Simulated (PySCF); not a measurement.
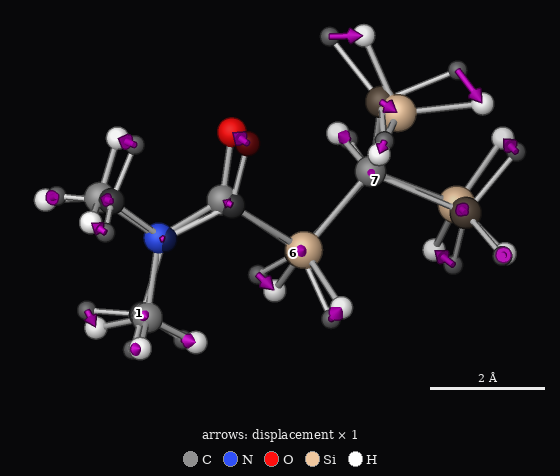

A relaxation of C4H15NOSi3. The starting structure is drawn faded, the final one solid; purple arrows show the displacements, at their true length. The two geometries are superimposed by the best rigid fit.

A ball-and-stick model, seen at a tilt.

The start comes from GFN2-xTB. Its atoms were then displaced at random by about 0.01 Å.

Method: PBE0-D3(BJ)/def2-SVP geometry optimisation, gas phase in PySCF. 

### What happened in the run?

The largest move after the best rigid fit is that of an H atom, 0.81 Å. By element the largest moves are H 0.81 Å, O 0.45 Å, Si 0.39 Å, C 0.31 Å, N 0.10 Å. Near-neighbour distances that change, for instance: O–Si 2.517 → 2.937 Å, H–Si 1.426 → 1.495 Å, C–H 1.050 → 1.098 Å, C–Si 1.896 → 1.937 Å. Among the angles between lasting bonds that change: H–Si–H 117.8° → 111.4°, C–Si–H 102.8° → 107.5°, C–Si–H 106.7° → 110.1°. Among other motions, groups turn about C–Si by about 25°, C–Si by about 25°. After 18 geometry steps the energy has fallen by 0.353 eV.

Run time: the PBE0-D3(BJ)/def2-SVP geometry optimisation behind this (24 atoms in its input) took 9.3 min on one thread of Arm Neoverse V1, with a peak memory of 1.1 GiB. The host was shared with other jobs, which can slow a run.
